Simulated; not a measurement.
The calculation's input:

```
crystal:
  periodic: [false, false, false]
  atoms:
    - {symbol: F, position_ang: [-1.405909, 0.915802, 1.022803]}
    - {symbol: C, position_ang: [-0.564569, 1.223795, -0.024732]}
    - {symbol: O, position_ang: [-0.257105, 0.098112, -0.741352]}
    - {symbol: Si, position_ang: [0.580148, -1.194710, -0.123349]}
    - {symbol: H, position_ang: [-1.092602, 1.921639, -0.678486]}
    - {symbol: H, position_ang: [0.328468, 1.685284, 0.415669]}
    - {symbol: H, position_ang: [1.680958, -0.690590, 0.742169]}
    - {symbol: H, position_ang: [1.119815, -1.917849, -1.296304]}
    - {symbol: H, position_ang: [-0.300604, -2.087784, 0.666583]}
basis:
  gaussian: {orbitals: def2-TZVPP}
hamiltonian: {xc: pbe0, dispersion: d4}
output: {orbitals: {seedname: orbitals}}
```

Launched as:

```sh
dft run in.yaml --threads 2 --pin off --events-out ev --progress --plain --max-ram 4352MiB
```

Geometry: PBE0-D4/def2-TZVP.

All numbers below come from an electronic-structure code, RKS PBE0-D4/def2-TZVPP.

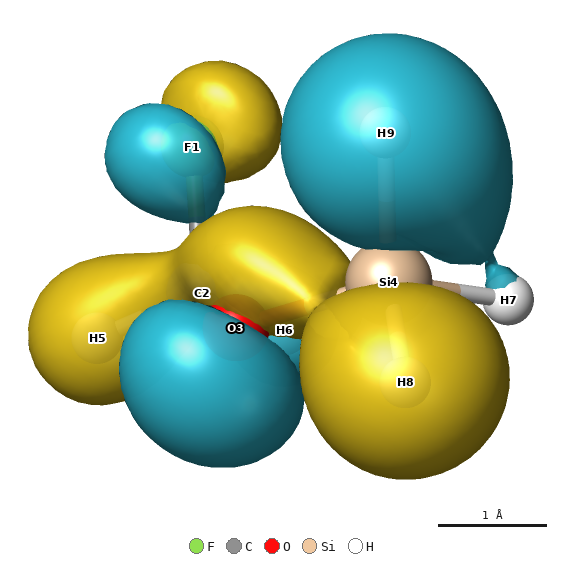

CH5FOSi (SMILES FCO[SiH3]). The HOMO−1 at ±0.1 Å⁻³ᐟ² (yellow and cyan are the two phases), seen at an oblique angle.

Q: Describe this orbital and give its energy.

A: By Hirshfeld shares it lies mainly on O3 (about 30 %), Si4 (about 20 %), H9 (about 15 %), H8 (about 10 %), F1 (about 10 %) and C2 (about 5 %). Its energy is −9.26 eV.

Time and hardware: the PBE0-D4/def2-TZVPP single point behind this (9 atoms in its input) needed 3.3 s on 2 threads of Arm Neoverse V1. The host was shared with other jobs. The program was a development build.
